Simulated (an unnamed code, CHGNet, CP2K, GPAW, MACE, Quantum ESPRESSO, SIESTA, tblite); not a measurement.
**GPAW on random packing of Na45P55 (at. %) (65 atoms): settings against a plane-wave reference**

How near does GPAW come to plane waves for random packing of Na45P55 (at. %) (65 atoms)?

Main program and level: GPAW 26.7.0; the method is named at each step.

## Step 1: Set-up

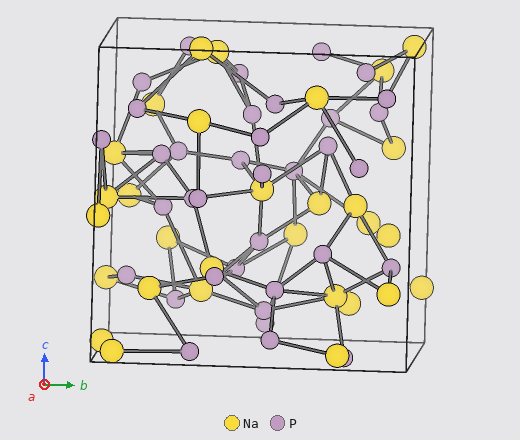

The starting structure, seen slightly off an axis (sodium yellow, phosphorus pink). Bonds to atoms that aren't drawn are left out. Some periodic images of atoms are drawn too.

The cell holds 65 atoms: 29 Na and 36 P. Its edges and angles: a = 11.120 Å, b = 11.120 Å, c = 11.120 Å, α = 90.0°, β = 90.0°, γ = 90.0°. 65 atoms (29 Na, 36 P) packed at random in a cube at 2.15 g/cm³ and pushed apart as soft spheres; a start for melting by ab initio MD, not an equilibrated structure. Then every atom was moved at random, 0.05 Å r.m.s. a Cartesian component.

The yardstick, on the same geometry:

| Item | Value |
| --- | --- |
| method | Kohn-Sham DFT, PBE, SSSP efficiency 1.3.0 pseudopotentials, plane waves (Quantum ESPRESSO 7.5); sssp-pbe-1.3.0-efficiency, cutoffs 45/360 Ry, Γ point |
| r.m.s. force component | 0.7847 eV/Å |
| longest force | 2.947 eV/Å |
| pressure | 3.152 GPa |
| time | 2.7 min on 4 MPI ranks of Arm Neoverse V1, shared host |
| CPU time | 11 min |

## Step 2: PBE, grid h 0.18 Å

Method: Kohn-Sham DFT, PBE, PAW, finite differences on a real-space grid.

run.py reads:

```python
import numpy as np
from ase.io import read
from gpaw import GPAW, FermiDirac
from ase.parallel import parprint as print

atoms = read("structure.xyz")
atoms.calc = GPAW(
    mode="fd",
    h=0.18,
    xc="PBE",
    kpts={"size": (1, 1, 1), "gamma": True},
    occupations=FermiDirac(0.05),
    maxiter=200,
    symmetry={"point_group": False},
    nbands=263,
    txt="gpaw.txt",
)
energy = atoms.get_potential_energy(force_consistent=True)
forces = atoms.get_forces()
print(f"energy {energy:.6f} eV")
print("forces (eV/A)")
for i, (a, f) in enumerate(zip(atoms, forces)):
    print(f"{i:4d} {a.symbol:2s} {f[0]:10.5f} {f[1]:10.5f} {f[2]:10.5f}")
print(f"Fermi level {atoms.calc.get_fermi_level():.4f} eV")
for k in range(len(atoms.calc.get_ibz_k_points())):
    for s in range(atoms.calc.get_number_of_spins()):
        e = atoms.calc.get_eigenvalues(kpt=k, spin=s)
        n = np.searchsorted(e, atoms.calc.get_fermi_level())
        print(f"k {k} spin {s} levels about the Fermi level:", np.round(e[max(n - 6, 0):n], 4).tolist(), "|", np.round(e[n:n + 6], 4).tolist())
```

structure.xyz reads:

```xyz
65
Lattice="11.11950 0.00000 0.00000 0.00000 11.11950 0.00000 0.00000 0.00000 11.11950" Properties=species:S:1:pos:R:3 pbc="T T T"
Na 10.77546 8.66354 0.47436
Na 4.80418 0.28655 6.80591
Na 10.49369 0.71209 0.35471
Na 2.33509 11.10126 2.16808
Na 6.15253 8.28036 2.13061
Na 8.01694 3.42447 10.89188
Na 9.86366 3.52210 8.49886
Na 4.56611 3.46317 2.04855
Na 1.15910 9.09842 4.27245
Na 1.43909 1.41785 8.24389
Na 2.20689 0.71587 5.07561
Na 9.02459 1.89209 2.48043
Na 4.08453 9.97786 4.13523
Na 5.32224 3.83589 10.53195
Na 8.00871 0.22795 5.54429
Na 0.44133 2.01986 3.46072
Na 10.70152 0.11108 5.13499
Na 3.57692 10.67550 10.77135
Na 4.05517 7.50911 5.19181
Na 6.59119 8.92518 5.38328
Na 0.30301 6.49034 3.71013
Na 5.84497 5.57721 5.78347
Na 1.46355 9.92838 6.97871
Na 3.42670 8.61583 1.62489
Na 10.04725 10.36871 2.62543
Na 9.41166 7.61441 9.42500
Na 1.45465 9.44946 9.69520
Na 7.80922 0.19593 0.45267
Na 7.12437 3.96110 3.06287
P 5.52750 9.10743 9.99721
P 2.34666 2.68625 10.42620
P 5.12509 0.85298 2.53636
P 5.50237 7.84103 7.36044
P 7.76241 3.27925 5.57042
P 7.38035 6.04089 8.95531
P 10.06493 10.11541 9.52452
P 8.39467 1.25150 8.73659
P 7.85393 8.73448 0.12843
P 10.76078 3.60761 5.85620
P 4.81007 1.18968 9.33382
P 3.39756 2.45819 6.80725
P 8.56524 7.93287 3.82622
P 2.97791 4.50462 9.58156
P 1.99384 2.43473 1.43886
P 8.27502 5.70530 6.56473
P 10.20981 4.23442 3.07365
P 4.93672 5.10819 8.33540
P 3.70391 9.50006 8.43281
P 5.14288 2.07412 5.00544
P 2.91442 4.63416 6.51225
P 8.23054 6.25717 2.47131
P 7.46497 10.28787 3.31784
P 4.07596 5.42865 3.77752
P 1.36014 5.56475 0.64004
P 10.35893 0.13633 7.78621
P 6.60654 2.04710 6.98749
[... 5 atom lines left out ...]
P 10.00344 6.23726 0.87221
P 5.42609 5.73333 1.46911
P 1.72052 6.44420 6.07314
P 2.28028 4.52797 2.62965
```

The run is started by

```bash
$ OMP_NUM_THREADS=1 mpirun -np 4 gpaw python run.py > output.txt
```

The program printed:

```text
energy -203.162227 eV
forces (eV/A)
   0 Na    0.51626   -0.19916    0.68850
   1 Na   -0.03419   -1.72781    0.52027
   2 Na    1.04527    0.62396   -0.68346
   3 Na   -0.21361   -0.01974   -0.13455
   4 Na    0.01571   -0.16574   -0.19603
   5 Na   -0.24990    0.47232   -0.36843
   6 Na   -0.37859   -0.51731    0.10760
   7 Na   -0.01190   -1.57208    0.04378
   8 Na   -0.24562   -0.96265   -0.12956
   9 Na    0.27324    0.62958    0.26738
  10 Na    0.77956    1.09493    0.07197
  11 Na   -0.83419    0.17093    0.58484
  12 Na    0.87066    0.52854    0.08186
  13 Na    0.39415   -0.47713    0.17914
  14 Na    0.11738    0.57377    0.97594
  15 Na    0.23832    0.89323    0.17439
  16 Na   -0.88404    0.24551    0.50615
  17 Na   -0.07753    0.62054    0.99045
  18 Na   -0.85050    0.28025    0.35763
  19 Na    0.94529   -0.14858    0.12571
  20 Na   -0.31082   -0.22828   -0.12763
  21 Na   -0.15822   -0.81797   -0.18609
  22 Na    0.59962   -0.29938   -0.14571
  23 Na   -0.03016   -1.19370   -0.03823
[...]
57 P     0.95740    1.48587    1.45252
  58 P     0.16661    0.33455   -0.34281
  59 P    -0.30585   -1.61815   -0.78513
  60 P     0.18319    1.26808   -1.01252
  61 P    -0.25841   -1.63503    0.59895
  62 P     0.14892    1.11209    1.10781
  63 P    -0.59858   -0.09893    1.14921
  64 P    -1.01106    0.40009   -0.21015
Fermi level 3.5536 eV
k 0 spin 0 levels about the Fermi level: [3.2171, 3.2704, 3.3704, 3.469, 3.4751, 3.5479] | [3.5552, 3.5628, 3.5995, 3.6903, 3.7203, 3.8984]
```

gpaw.txt:

```text
Input parameters:
  mode=FD(),
  h=0.18,
  kpts=MonkhorstPack(size=(1, 1, 1), gamma=True),
  maxiter=200,
  nbands=263,
  occupations=Occupations(name='fermi-dirac', width=0.05, fixmagmom=False),
  symmetry=Symmetry(point_group=False),
  xc=XC(name='PBE')
Diagonalizing LCAO Hamiltonian
Converting LCAO to fd mode
        .--------------------------.
       /|       Na                 |
      / |                          |
     /  | Na P      P           P  |
    /   |       P            Na    |
   /    |       Na     Na          |
  /     P  Pa          P       P   |
 *      |       P  P           P   |
 |      |    P             Na      |
 |      |P            PNaP         |
 |   Na | NP    NaaNa     P        |
 |      |  P  Na  P       PP P  Na |
 |    Na|    Na       P            |
 |      |     PP     Na            |
 |     Na------Na----Na--P-Na------.
 | Na  / P           Na   P      Na
 |    /       Na  P          P   /
 |   /  P     P         Na      /
[... lines left out ...]
  Converge bands: occupied
[... lines left out ...]
  MSR1-Mixer
occupation numbers:
  Fermi-Dirac:
    width: 0.0500  # eV
FastPoissonSolver using
    Stencil: 6*3+1=19 point O(h^6) finite-difference Laplacian
xc functional:
  name: PBE with 2 nearest neighbor stencil
interpolation: tri-quintic # 5. degree polynomial
convergence criteria:
- Maximum [total energy] change in last 3 cyles: 0.0005 eV / valence electron
- Maximum integral of absolute [dens]ity change: 0.0001 electrons / valence electron
- Maximum integral of absolute [eigenst]ate change: 4e-08 eV^2 / valence electron
maximum number of iterations: 200
SCF iterations
|iter     |      energy | eigst |  dens |
|---------|-------------|-------|-------|
|iter:   1| -208.249097 | +0.48 |       |
|iter:   2| -206.263961 | -0.27 | -1.16 |
|iter:   3| -204.401495 | -0.82 | -1.26 |
|iter:   4| -204.476333 | -1.04 | -1.39 |
[...]
|iter:   8| -203.046316 | -2.07 | -1.93 |
|iter:   9| -202.993623 | -2.45 | -2.12 |
|iter:  10| -202.968589c| -2.78 | -2.32 |
|iter:  11| -202.961173c| -3.21 | -2.54 |
|iter:  12| -202.962129c| -3.50 | -2.77 |
[...]
|iter:  18| -202.956719c| -5.95 | -3.93 |
|iter:  19| -202.956840c| -6.24 | -4.00 |
|iter:  20| -202.956852c| -6.43 | -4.14c|
|iter:  21| -202.956803c| -6.78 | -4.21c|
|iter:  22| -202.956826c| -7.30 | -4.60c|
|iter:  23| -202.956811c| -7.80c| -4.73c|
Converged in 23 steps
Energy contributions relative to reference atoms: (reference = -463044.596145)
Energy contributions:
  Kinetic:         305.661757
  Coulomb:        -262.349587
  Zero:             -1.272516
  External:          0.000000
  Xc:             -244.791050
  Entropy:          -0.410830
  Spinorbit:         0.000000
  ----------------------------
  Free energy:    -203.162227
  Extrapolated:   -202.956811
dipole moment: (64.012268, -42.836835, -36.238598)  # |e|*Ang
Fermi level: 3.554
Eigenvalues  # (at kpt = [0.000, 0.000, 0.000])
| band index |      eig [eV] | occ [0-2] |
|------------|---------------|-----------|
|          0 |       -21.897 |     2.000 |
|        ... |               |           |
|        183 |         3.088 |     2.000 |
|        184 |         3.107 |     2.000 |
[...]
|        198 |         3.985 |     0.000 |
|        ... |               |           |
|        262 |         8.972 |     0.000 |
Gap: 0.007 eV
Transition (v -> c):
  (s=0, k=0, n=190, [0.00, 0.00, 0.00]) -> (s=0, k=0, n=191, [0.00, 0.00, 0.00])
No difference between direct/indirect transitions
```

Banners, paths, timers and routine set-up lines are dropped from the logs unmarked, and long logs keep their key lines alone; longer cuts are marked.

Numbers from this run, and their distance from the reference:

* r.m.s. force component: 0.7811 eV/Å
* r.m.s. difference of force components: 13.09 meV/Å
* longest difference of force vectors: 55.95 meV/Å
* force difference over r.m.s. force: 1.668 %
* slope of forces against the reference's: 0.9952
* correlation of force components: 0.9999

Length of the force difference by element (eV/Å):

| element | atoms | mean | most |
| --- | --- | --- | --- |
| Na | 29 | 0.012 | 0.021 |
| P | 36 | 0.025 | 0.056 |

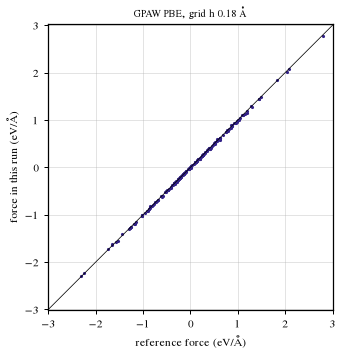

Force components against those of the reference; the line marks equality.

The surroundings of P38, picked at random, nearest first, numbered as they follow in the input and with coordinates relative to it.

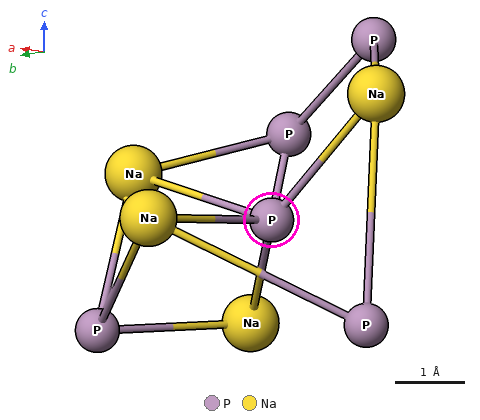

The atoms of the table, within 3.4 Å (arrows a, b, c point along x, y, z); some may hide others; the central atom is ringed.

| atom | x | y | z | distance (Å) | Fx | Fy | Fz (eV/Å) |
| --- | --- | --- | --- | --- | --- | --- | --- |
| P38 | 0.00 | 0.00 | 0.00 | 0.00 | -0.48 | -0.25 | -0.85 |
| Na28 | -0.04 | 2.58 | 0.32 | 2.60 | -1.30 | 0.00 | -0.46 |
| Na26 | 1.56 | -1.12 | -1.82 | 2.65 | -0.33 | -0.61 | -0.34 |
| Na5 | -1.70 | -0.45 | 2.00 | 2.67 | 0.02 | -0.17 | -0.20 |
| P30 | -2.33 | 0.37 | -1.25 | 2.67 | 0.80 | -0.04 | 0.03 |
| Na1 | 2.92 | -0.07 | 0.35 | 2.94 | 0.52 | -0.20 | 0.69 |
| P36 | 2.21 | 1.38 | -1.72 | 3.13 | -1.19 | -0.12 | 0.60 |
| P62 | 2.15 | -2.50 | 0.74 | 3.38 | -0.26 | -1.64 | 0.60 |
| P51 | 0.38 | -2.48 | 2.34 | 3.43 | 0.84 | 0.58 | -0.69 |

Atoms are counted from 1 here, from 0 in the log.

Forces lie 1.7 % from the reference's.

Further runs of this program without a result: GPAW PBE, LCAO dzp, h 0.2 Å (cut off at its time limit); GPAW PBE, LCAO szp(dzp), h 0.2 Å (cut off at its time limit); GPAW PBE, LCAO dzp, h 0.15 Å (cut off at its time limit); GPAW PBE, LCAO dzp, h 0.2 Å, other mixer settings (cut off at its time limit).

## Step 3: Outcome

```yaml
force_difference_from_the_reference: GPAW PBE, grid h 0.18 Å, 1.7 %
```

In words: PBE on plane waves or a grid with other potentials, cutoffs or grids differs from the reference by 1.7 % (GPAW PBE, grid h 0.18 Å) of the r.m.s. force; this holds the reference's own error, so differences of a few per cent don't tell which side is nearer the exact PBE result. The potentials hold different valence shells: 441 electrons in the reference, 383 in GPAW; this bears on differences. The electron count is odd in QE PBE, sssp-1.3.0-efficiency, 45/360 Ry and GPAW PBE, grid h 0.18 Å, and they have no spin polarisation, so the unpaired electron is spread evenly over both spins. The reference's pressure of 3.2 GPa belongs to a cell and atoms that aren't relaxed at this level. The electronic-structure runs sample only Γ, in a cell whose shortest periodic width is 11 Å, which is coarse for a cell with partly filled levels.

[Also dropped from logs without a mark: logging warnings of Python, and SIESTA's first energy breakdown and zero terms.]

[Logs are printed without paths, hosts, clocks, repeated set-up lines and the standing remarks that a program may print on its own settings, such as how far it seeks lower states.]

[Hosts, paths, dates, database ids (printed as entryN), source tags and the programs' standing remarks are cut or masked in the printed files.]
